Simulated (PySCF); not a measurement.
# YbBr5 (-2): ligand-field states

Wanted: ligand-field states for YbBr5 (-2).

Computed with PySCF 2.14.0 and routines of our own; the level stands in each step. Atoms count from 0.

### Step 1. The starting structure

6 atoms, charge -2, states of the metal's open shell are computed; geometry from: model geometry, bond lengths from ionic radii.

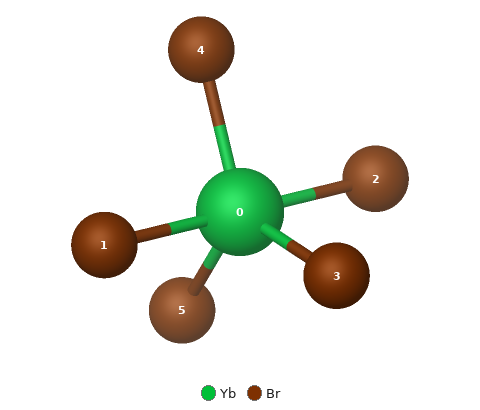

The starting geometry (ytterbium green, bromine brown); sticks join atoms by distance alone.

### Step 2. Ligand-field states: state-averaged CASSCF in water

What the job is given:

```
{"job": {"kind": "lf", "basis": {"metal": "x2c-TZVPall", "ligand": "x2c-SVPall"}, "nevpt": true, "solvent": "water"}, "charge": -2, "metal": "Yb", "open_shell": "f13"}
Yb     0.000000     0.000000     0.000000
Br     0.000000     0.000000     2.668000
Br     0.000000     0.000000    -2.668000
Br     2.668000     0.000000     0.000000
Br    -1.334000     2.310556     0.000000
Br    -1.334000    -2.310556     0.000000
```

With the program's defaults for keys left out, this is: state-averaged CASSCF of the metal f shell, SC-NEVPT2 on the averaged canonical orbitals, state-interaction spin-orbit coupling.

On the command line:

```bash
OMP_NUM_THREADS=1 python lf_run.py task.json out
```

The driver reads the jobs from task.json and runs them one after another.

What it wrote:

```text
basis functions 264, electrons 247, active (13e, 7o)
stage 1: DIIS on the effective Fock matrix, level shift 0.30
cycle   1  E = -27068.9791087214  dE = -2.707e+04  max|g| = 4.059e+00
cycle   2  E = -27069.2679657103  dE = -2.889e-01  max|g| = 4.754e+00
cycle   3  E = -27032.8818110327  dE =  3.639e+01  max|g| = 1.355e+01
cycle   4  E = -27076.5481831860  dE = -4.367e+01  max|g| = 4.034e-01
cycle   5  E = -27076.5691506221  dE = -2.097e-02  max|g| = 8.848e-02
cycle   6  E = -27076.4706879361  dE =  9.846e-02  max|g| = 1.307e-01
cycle   7  E = -27076.5746305814  dE = -1.039e-01  max|g| = 9.958e-02
cycle   8  E = -27076.6527460572  dE = -7.812e-02  max|g| = 1.284e-01
cycle   9  E = -27076.5283666520  dE =  1.244e-01  max|g| = 8.651e-02
cycle  10  E = -27076.4139378623  dE =  1.144e-01  max|g| = 1.989e-01
cycle  11  E = -27076.3238898546  dE =  9.005e-02  max|g| = 2.904e-01
cycle  12  E = -27076.2814413616  dE =  4.245e-02  max|g| = 3.363e-01
cycle  13  E = -27076.2423063875  dE =  3.913e-02  max|g| = 3.896e-01
cycle  14  E = -27076.2144739197  dE =  2.783e-02  max|g| = 4.308e-01
cycle  15  E = -27076.2060014158  dE =  8.473e-03  max|g| = 4.467e-01
stage 2: quasi-Newton rotations from the point of smallest gradient
cycle  17  E = -27076.5906644624  dE = -6.230e-02  max|g| = 2.598e-01
cycle  18  E = -27076.6579972209  dE = -6.733e-02  max|g| = 9.839e-02
cycle  20  E = -27076.6624311295  dE = -4.434e-03  max|g| = 1.211e-01
cycle  21  E = -27076.6686195819  dE = -6.188e-03  max|g| = 3.494e-02
cycle  22  E = -27076.6688502181  dE = -2.306e-04  max|g| = 7.525e-03
cycle  23  E = -27076.6688887664  dE = -3.855e-05  max|g| = 1.054e-03
cycle  24  E = -27076.6688898303  dE = -1.064e-06  max|g| = 2.447e-04
cycle  25  E = -27076.6688899863  dE = -1.560e-07  max|g| = 1.022e-04
cycle  26  E = -27076.6688899995  dE = -1.325e-08  max|g| = 1.736e-05
cycle  27  E = -27076.6688900011  dE = -1.568e-09  max|g| = 6.103e-06
converged average energy = -27076.6688900011

 mult deg   label        CASSCF/cm-1   NEVPT2/cm-1
   2   1   2A2''               0.0           0.0
   2   2   2E'               183.1         307.6
   2   1   2A1'              463.2         613.9
   2   2   2E''              399.4         630.8
   2   1   2A2'              514.8         676.2

spin-orbit levels / cm-1
      0.00  x2  2A2'' 0.59 2E' 0.41
    264.19  x2  2E' 0.73 2E'' 0.27
    493.79  x2  2E'' 0.69 2A1' 0.30
    520.67  x2  2A2' 0.56 2A1' 0.27 2E'' 0.16
  10197.39  x2  2E' 0.59 2A2'' 0.41
  10563.15  x2  2E'' 0.73 2E' 0.27
  10661.63  x2  2A2' 0.43 2A1' 0.43 2E'' 0.14
```

Run time: 2.1 min. Hardware: 1 thread of Arm Neoverse V1, shared host; peak memory 1 GiB.

Warnings kept with the result: spin Hamiltonian not valid, low-lying orbital states.

In short:

```csv
quantity,value
spin-orbit constant ζ,2900 cm⁻¹
```

Powder susceptibility:

```csv
T (K),χT (cm³ K/mol),μ(eff)
2,1.364,3.30
5,1.383,3.33
10,1.415,3.36
20,1.479,3.44
30,1.543,3.51
50,1.671,3.65
75,1.823,3.82
100,1.955,3.95
150,2.155,4.15
200,2.285,4.27
250,2.368,4.35
300,2.422,4.40
```

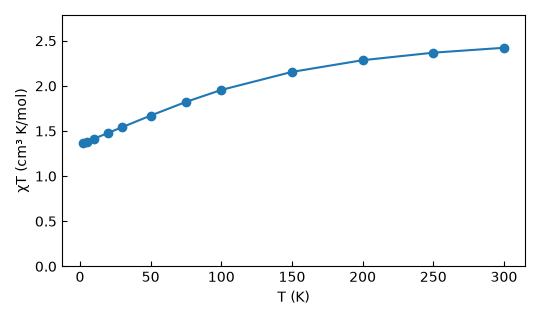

χT against temperature.

### Step 3. Ligand-field states: state-averaged CASSCF (avg hs) in water

What the job is given:

```
{"job": {"kind": "lf", "basis": {"metal": "x2c-TZVPall", "ligand": "x2c-SVPall"}, "nevpt": true, "solvent": "water", "avg": "hs"}, "charge": -2, "metal": "Yb", "open_shell": "f13"}
Yb     0.000000     0.000000     0.000000
Br     0.000000     0.000000     2.668000
Br     0.000000     0.000000    -2.668000
Br     2.668000     0.000000     0.000000
Br    -1.334000     2.310556     0.000000
Br    -1.334000    -2.310556     0.000000
```

Level: state-averaged CASSCF of the metal f shell, SC-NEVPT2 on the averaged canonical orbitals, state-interaction spin-orbit coupling.

What it wrote:

```text
basis functions 264, electrons 247, active (13e, 7o)
stage 1: DIIS on the effective Fock matrix, level shift 0.30
cycle   1  E = -27068.9791087214  dE = -2.707e+04  max|g| = 4.059e+00
cycle   2  E = -27069.2679657103  dE = -2.889e-01  max|g| = 4.754e+00
cycle   3  E = -27032.8818110327  dE =  3.639e+01  max|g| = 1.355e+01
cycle   4  E = -27076.5481831860  dE = -4.367e+01  max|g| = 4.034e-01
cycle   5  E = -27076.5691506221  dE = -2.097e-02  max|g| = 8.848e-02
cycle   6  E = -27076.4706879361  dE =  9.846e-02  max|g| = 1.307e-01
cycle   7  E = -27076.5746305814  dE = -1.039e-01  max|g| = 9.958e-02
cycle   8  E = -27076.6527460572  dE = -7.812e-02  max|g| = 1.284e-01
cycle   9  E = -27076.5283666520  dE =  1.244e-01  max|g| = 8.651e-02
cycle  10  E = -27076.4139378623  dE =  1.144e-01  max|g| = 1.989e-01
cycle  11  E = -27076.3238898546  dE =  9.005e-02  max|g| = 2.904e-01
cycle  12  E = -27076.2814413616  dE =  4.245e-02  max|g| = 3.363e-01
cycle  13  E = -27076.2423063875  dE =  3.913e-02  max|g| = 3.896e-01
cycle  14  E = -27076.2144739197  dE =  2.783e-02  max|g| = 4.308e-01
cycle  15  E = -27076.2060014158  dE =  8.473e-03  max|g| = 4.467e-01
stage 2: quasi-Newton rotations from the point of smallest gradient
cycle  17  E = -27076.5906644624  dE = -6.230e-02  max|g| = 2.598e-01
cycle  18  E = -27076.6579972209  dE = -6.733e-02  max|g| = 9.839e-02
cycle  20  E = -27076.6624311295  dE = -4.434e-03  max|g| = 1.211e-01
cycle  21  E = -27076.6686195819  dE = -6.188e-03  max|g| = 3.494e-02
cycle  22  E = -27076.6688502181  dE = -2.306e-04  max|g| = 7.525e-03
cycle  23  E = -27076.6688887664  dE = -3.855e-05  max|g| = 1.054e-03
cycle  24  E = -27076.6688898303  dE = -1.064e-06  max|g| = 2.447e-04
cycle  25  E = -27076.6688899863  dE = -1.560e-07  max|g| = 1.022e-04
cycle  26  E = -27076.6688899995  dE = -1.325e-08  max|g| = 1.736e-05
cycle  27  E = -27076.6688900011  dE = -1.568e-09  max|g| = 6.103e-06
converged average energy = -27076.6688900011

 mult deg   label        CASSCF/cm-1   NEVPT2/cm-1
   2   1   2A2''               0.0           0.0
   2   2   2E'               183.1         307.6
   2   1   2A1'              463.2         613.9
   2   2   2E''              399.4         630.8
   2   1   2A2'              514.8         676.2

spin-orbit levels / cm-1
      0.00  x2  2A2'' 0.59 2E' 0.41
    264.19  x2  2E' 0.73 2E'' 0.27
    493.79  x2  2E'' 0.69 2A1' 0.30
    520.67  x2  2A2' 0.56 2A1' 0.27 2E'' 0.16
  10197.39  x2  2E' 0.59 2A2'' 0.41
  10563.15  x2  2E'' 0.73 2E' 0.27
  10661.63  x2  2A2' 0.43 2A1' 0.43 2E'' 0.14
```

It took 2 min on 1 thread of Arm Neoverse V1, shared host; peak memory 1.1 GiB.

Warnings kept with the result: spin Hamiltonian not valid, low-lying orbital states.

Key values:

```csv
quantity,value
spin-orbit constant ζ,2900 cm⁻¹
```

Powder susceptibility:

```csv
T (K),χT (cm³ K/mol),μ(eff)
2,1.364,3.30
20,1.479,3.44
100,1.955,3.95
300,2.422,4.40
```

### Step 4. The runs side by side

From the NEVPT2 states (cm⁻¹; the spread is that of the fitted one-electron ligand-field levels):

```csv
step,setting,ground state,next state,orbital spread,ζ,"μ(eff), 300 K"
2,as given,2A2'',2E' at 308,676,2900,4.40
3,avg hs,2A2'',2E' at 308,676,2900,4.40
```

### Step 5. Results

```
                                                         quantity       value
   spin-orbit constant ζ (step 2, state-averaged CASSCF in water)   2900 cm⁻¹
ground multiplicity, μ(eff) at 300 K (step 2, 5 donors at 2.67 Å)  2, 4.40 μB
ground multiplicity, μ(eff) at 300 K (step 3, 5 donors at 2.67 Å)  2, 4.40 μB
```

What this shows: In step 2, χT goes from 1.36 at 2 K to 2.42 cm³ K/mol at 300 K, as higher levels fill or mix in.
